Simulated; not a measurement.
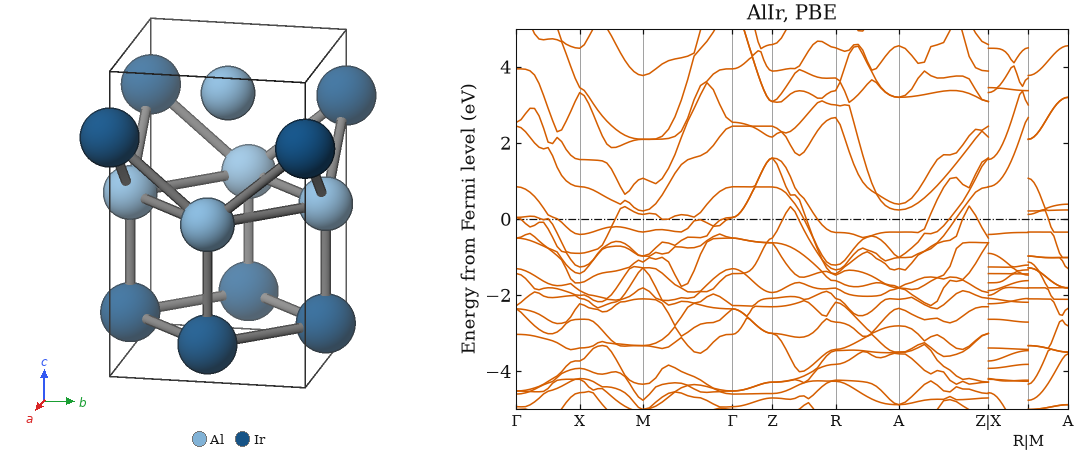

Band structure, beside the structure. Energies are counted from the Fermi level.

System: AlIr, space group P4mm (No. 99), 6 atoms in the cell.

Space group P4mm (No. 99). a = 3.892 Å, b = 3.892 Å, c = 6.174 Å, α = 90.00°, β = 90.00°, γ = 90.00°
```csv
atom,site,symmetry,x,y,z
Al,2c,2mm.,0.5000,0.0000,0.5160
Al,1b,4mm,0.5000,0.5000,0.8605
Ir,1a,4mm,0.0000,0.0000,0.7835
Ir,2c,2mm.,0.5000,0.0000,0.1238
```

Method: DFT PBE, scalar-relativistic, plane waves, PAW, no spin polarisation, 10×10×6 k mesh, 420 eV cutoff.

Does this material conduct, going by its bands?

Answer. A metal: 4 bands cross the Fermi level along this path.

Which levels at M lie nearest to the Fermi level?

Answer. At M the nearest levels lie 0.35 eV below and 0.12 eV above the Fermi level.

The structure is an invented one, so it need not be a known or stable phase. Spin-orbit coupling is left out, which matters for Ir.

Run time: the PBE single point behind this (6 atoms in its input) took 5.9 min on one thread of Intel Xeon at 2.5 GHz (Skylake/Cascade Lake), with a peak memory of 0.65 GiB. The host was shared, so the time is rough. The program was a development build.
